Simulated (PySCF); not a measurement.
BH: property calculation

- system: BH (borane(1)), SMILES [BH]
- method: PBE38/cc-pVDZ-DK, RKS, dispersion D3(0), sfX2C (PySCF 2.14.0)

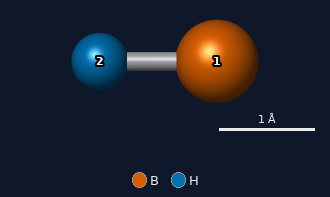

Figure 1. The structure (ball-and-stick view, seen on its broad side; atoms are numbered from 1 in the order of the input). Bond lengths as drawn: B–H 1.23 Å.

### Input file (run.py)
```python
import numpy
from pyscf import gto, scf, dft, lo

mol = gto.M(
    atom='''
B      0.000000     0.000000     0.000000
H      0.000000     0.000000     2.328898
''',
    verbose=3,
    spin=0,
    unit='bohr',
    basis='cc-pvdz-dk',
    max_memory=1860,
)

mf = dft.RKS(mol, xc='pbe38')
mf = mf.x2c()
mf.disp = 'd3zero'
mf.kernel()

e_final = mf.e_tot
print('E(%s) = %.9f' % ('PBE38', e_final))
dip = mf.dip_moment()
pop, q = mf.mulliken_pop()
quad = mf.quad_moment()
occ = mf.mo_coeff[:, mf.mo_occ > 0]
iaos = lo.vec_lowdin(lo.iao.iao(mol, occ), mf.get_ovlp())
c = iaos.T @ mf.get_ovlp() @ occ
pop_iao, q_iao = scf.hf.mulliken_pop(lo.iao.reference_mol(mol), (c * mf.mo_occ[mf.mo_occ > 0]) @ c.T, numpy.eye(c.shape[0]), verbose=0)
print('IAO charges', numpy.round(q_iao, 4))
```

Run on 1 thread of Intel Xeon (Granite Rapids), 128 GiB of memory available, shared host.

Launched with:
```bash
OMP_NUM_THREADS=1 python run.py
```

### Log
```
converged SCF energy = -25.2539355804463
E(PBE38) = -25.253935580
Dipole moment(X, Y, Z, Debye): -0.00000,  0.00000,  1.56023
 ** Mulliken pop  **
pop of  0 B 1s            2.00773
pop of  0 B 2s            0.85584
pop of  0 B 3s            1.01471
pop of  0 B 2px           0.00000
pop of  0 B 2py           0.00000
pop of  0 B 2pz           0.78784
pop of  0 B 3px          -0.00000
pop of  0 B 3py           0.00000
pop of  0 B 3pz           0.30132
pop of  0 B 3dxy          0.00000
pop of  0 B 3dyz          0.00000
pop of  0 B 3dz^2         0.02531
pop of  0 B 3dxz          0.00000
pop of  0 B 3dx2-y2       0.00000
pop of  1 H 1s            0.74571
pop of  1 H 2s            0.24861
pop of  1 H 2px           0.00000
pop of  1 H 2py           0.00000
pop of  1 H 2pz           0.01292
 ** Mulliken atomic charges  **
charge of    0B =      0.00724
charge of    1H =     -0.00724
Traceless quadrupole moment (Debye*A):

IAO charges [ 0.0132 -0.0132]
```

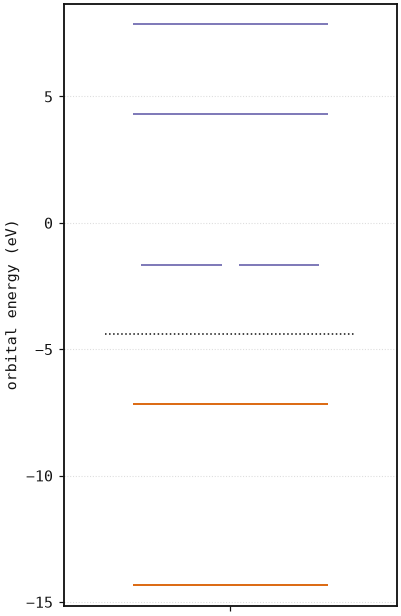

Figure 2. Orbital energies near the frontier; the dotted line parts filled from empty levels, and levels within 0.02 eV of each other stand side by side. Highest filled −7.15 eV, lowest empty −1.66 eV, 5.49 eV apart.

### Summary

| quantity | value |
| --- | --- |
| outcome | converged |
| total energy | −25.253936 hartree |
| dispersion energy | −0.000001 hartree |
| basis functions | 19 |
| HOMO | −7.15 eV |
| LUMO | −1.66 eV |
| dipole moment | 1.56 D |
| wall time | 0.66 s |
| peak memory | 0.14 GiB |
